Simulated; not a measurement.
# linear Pt chain, moments started antiparallel: one chain at several levels of theory, part 4 of 4

How many channels does the linear Pt chain, moments started antiparallel carry, and how sure is the answer?

DFT PBE, plane waves, PAW; relaxation of a chain's period (the session's first sound run).

So far, conductance of the lead as this run defines it (G₀): step 3 (the perfect wire, level PBE, k-mesh 1×1×18) 4.00; step 5 (LDA, another cell) 4.00; step 7 (PBEsol, another cell) 4.00; step 9 (RPBE, another cell, k-mesh 1×1×17) 4.00; step 14 (PBE spin-orbit) 4.13.

## Step 15: A repeat with changed settings: output.transmission.temperature = 400.0

This step: DFT PBE, plane waves, PAW; channels and complex bands of a perfect chain; changed: output.transmission.temperature = 400.0.

The atoms of the run on the perfect lead (PBE) are kept and the input is varied, to see whether the result depends on it. The ELF is not written this time.

input.yaml reads:

```yaml
crystal:
  lattice:
    - [7.5, 0.0, 0.0]
    - [0.0, 7.5, 0.0]
    - [0.0, 0.0, 4.7018463815]
  atoms:
    - { symbol: Pt, position: [0.5, 0.5, 0.0] }
    - { symbol: Pt, position: [0.5, 0.5, 0.5] }
kpoints:
  mp_grid: { grid: [1, 1, 18] }
  band_path: { path: ["Γ", Z], npoints: 60 }
scf:
  occupations: { method: fermi_dirac, width: 0.05 }
hamiltonian:
  xc: pbe
output:
  transmission:
    e_range: [-2, 2]
    de: 0.035
    kmesh: [1, 1]
    reduced_basis: true
    leads: [[0, 0]]
    temperature: 400.0
  dos: { projected: true, e_range: [-6, 4] }
  write_potential: true
  write_density: true
  volumetric_format: npy
```

Command:

```bash
$ dft run input.yaml --threads 4 --pin off --max-ram 8192MiB --backend cpu --events-out ev --progress --plain --runs-dir out
```

Numbers of over 12 decimals in the logs are rounded to 6 here.

The log of the run:

```text
[...]
Crystal: 2 atoms, lattice volume = 264.479 Å³
Basis set: ecut = 420 eV, 5191 PW (Γ)
Bands: 22, of which v1, the nominal top of the filled ones, is band 18 counted from 1 (17 counted from 0)
Symmetry: 32 space group operations
[...]
k-points: 10 of 18
[...]
SCF iter   1: F=—  HF=-25040.838904 eV  |F-HF|=—  |Δ(HF+E_count)|=         —  Δρ=6.35e-3  dr2=6.24e-2  ethr=1.77e-3  ⟨swp⟩=6.3  Hψ=1044  notcnv=0
[...]
SCF iter   6: F=-25040.844229 eV  HF=-25040.844229 eV  |F-HF|=7.36e-9  |Δ(HF+E_count)|=   1.01e-7  Δρ=7.44e-7  dr2=1.62e-9  ethr=2.78e-10  ⟨swp⟩=4.9  Hψ=729  notcnv=0
SCF 1 converged in 6 iterations: F = -25040.844229 eV  dr2 = 1.62e-9
[...]
transmission: 6 of 36 steps passed
transmission: 12 of 36 steps passed
[...]
transmission: 36 of 36 steps passed
[...]
SCF converged after 6 iterations
Free energy (F): -25040.844229 eV
[...]
Internal energy: -25040.828223 eV  (E = F + TS)
E sigma→0 (E₀):  -25040.836226 eV
Entropy (-TS):   -0.016006 eV (-8.003 meV/atom)
Fermi energy:    -2.795701 eV
[...]
--- Band table (eV; the first three rows and the last of 10) ---
  k-point 0: bands = [... 14 lower, -3.2536, -3.2528, -2.4469, -1.8754, -1.8754, 0.7791, 0.7791, 2.3744]
  k-point 1: bands = [... 14 lower, -3.2633, -3.2624, -2.4765, -1.9631, -1.9631, 0.8506, 0.8506, 2.1206]
  k-point 2: bands = [... 14 lower, -3.2920, -3.2911, -2.5648, -2.2010, -2.2010, 1.0420, 1.0420, 1.4819]
  k-point 9: bands = [... 14 lower, -3.8553, -3.8553, -3.8527, -3.8527, -3.3718, -3.3718, 3.5252, 3.5252]
--- Transmission ---
  basis      : 497 plane waves across, 6 finite elements along
  points     : 1, standing for a mesh of 1 x 1
[...]
crystal 0  : Pt2, at the sites [0, 0], period 4.7018 Å: whole cells are its period
[...]
filled         : 11.3 meV under the level at which it is neutral
    channels       : 4.000000e0 a spin
[...]
```

Elapsed: 15 s, on 4 threads of Arm Neoverse V1, shared host; peak memory 0.52 GiB.

Numbers from this step:

```yaml
energy_at_zero_smearing: -25040.8362 eV
conductance_of_the_lead_as_this_run_defines_it: 4.000 G₀
```

Table of open channels of the lead, one spin by energy, zero at the Fermi level:

| energy (eV) | open channels of the lead, one spin |
| --- | --- |
| -2.000 | 3 |
| -1.510 | 6 |
| -0.985 | 6 |
| -0.495 | 6 |
| -0.005 | 4 |
| 0.485 | 3 |
| 1.010 | 1 |
| 1.500 | 1 |

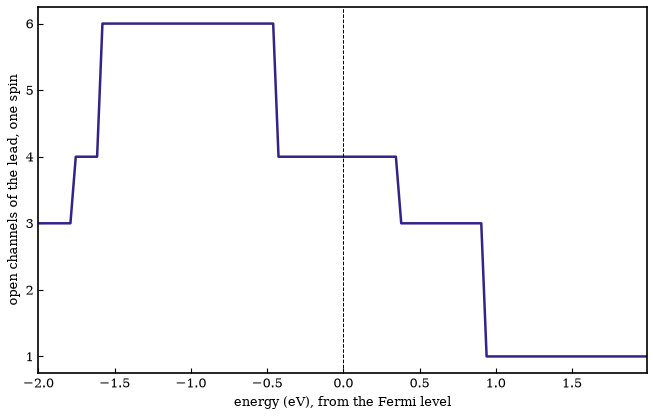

Open channels of the lead, one spin, plotted against energy.

It took 15 s against 16 s for the run it varies, and the conductance is 4.00 G₀ against 4.00 G₀.

The channels at the energy nearest the Fermi level, one spin and conductance of the lead as this run defines it stay within 0.2 % plus 0.001 of the run it varies.

## Step 16: The same system on other settings: output.transmission.reduced_basis = false

This step: DFT PBE, plane waves, PAW; channels and complex bands of a perfect chain; changed: output.transmission.reduced_basis = false.

The atoms of the run on the perfect lead (PBE) are kept and the input is varied, to see whether the result depends on it. The ELF is not written this time.

input.yaml, as its differences from that of step 15:

```diff
@@ -20,5 +20,4 @@
     kmesh: [1, 1]
-    reduced_basis: true
+    reduced_basis: false
     leads: [[0, 0]]
-    temperature: 400.0
   dos: { projected: true, e_range: [-6, 4] }
```

The log of the run:

```text
[...]
Crystal: 2 atoms, lattice volume = 264.479 Å³
Basis set: ecut = 420 eV, 5191 PW (Γ)
Bands: 22, of which v1, the nominal top of the filled ones, is band 18 counted from 1 (17 counted from 0)
Symmetry: 32 space group operations
[...]
k-points: 10 of 18
[...]
k-point 9: bands = [... 14 lower, -3.8553, -3.8553, -3.8527, -3.8527, -3.3718, -3.3718, 3.5252, 3.5252]
--- Transmission ---
  basis      : 497 plane waves across, 8 finite elements along
  points     : 1, standing for a mesh of 1 x 1
[...]
crystal 0  : Pt2, at the sites [0, 0], period 4.7018 Å: whole cells are its period
[...]
filled         : 11.9 meV under the level at which it is neutral
    channels       : 4.000000e0 a spin
[...]
[key lines of the parts left out:]
SCF converged after 6 iterations
Free energy (F): -25040.844229 eV
Fermi energy:    -2.795701 eV
```

It took 3.7 min on 4 threads; peak memory 3.2 GiB; 14 min of CPU time.

It took 3.7 min against 16 s for the run it varies, and the conductance is 4.00 G₀ against 4.00 G₀.

The channels at the energy nearest the Fermi level, one spin and conductance of the lead as this run defines it stay within 0.2 % plus 0.001 of the run it varies.

## Step 17: Outcome

| Quantity | Value |
| --- | --- |
| cell length, PBE | 4.702 Å |
| cell length, LDA | 4.605 Å |
| cell length, PBEsol | 4.643 Å |
| cell length, RPBE | 4.735 Å |
| cell length, PBE, NC files | 4.702 Å |
| cell length, PBE, no spin | 4.702 Å |
| conductance, PBE | 4.00 G₀ |
| conductance, LDA | 4.00 G₀ |
| conductance, PBEsol | 4.00 G₀ |
| conductance, RPBE | 4.00 G₀ |
| conductance, with spin-orbit coupling | 4.13 G₀ |

Under PBE the cell's length is 4.70 Å, no moment survives, and it is a metal with 4 channels a spin next to the Fermi level, 4.00 G₀ at 300 K. The cell's length spans 2.8 % over the functionals, shortest under LDA and longest under RPBE. A perfect wire passes every open channel, so the conductance counts half a G₀ for each forward-moving state at the Fermi level, spin by spin. At the relaxed period it is a straight line with bonds of 2.35 Å, as the straight start enforces by symmetry. Transport is coherent and elastic here: the atoms are frozen, so scattering by vibrations plays no part.

[Logs are printed without paths, hosts, clocks, repeated set-up lines and the standing remarks that a program may print on its own settings, such as how far it seeks lower states.]

[Hosts, paths, dates, database ids (printed as entryN), source tags and the programs' standing remarks are cut or masked in the printed files.]
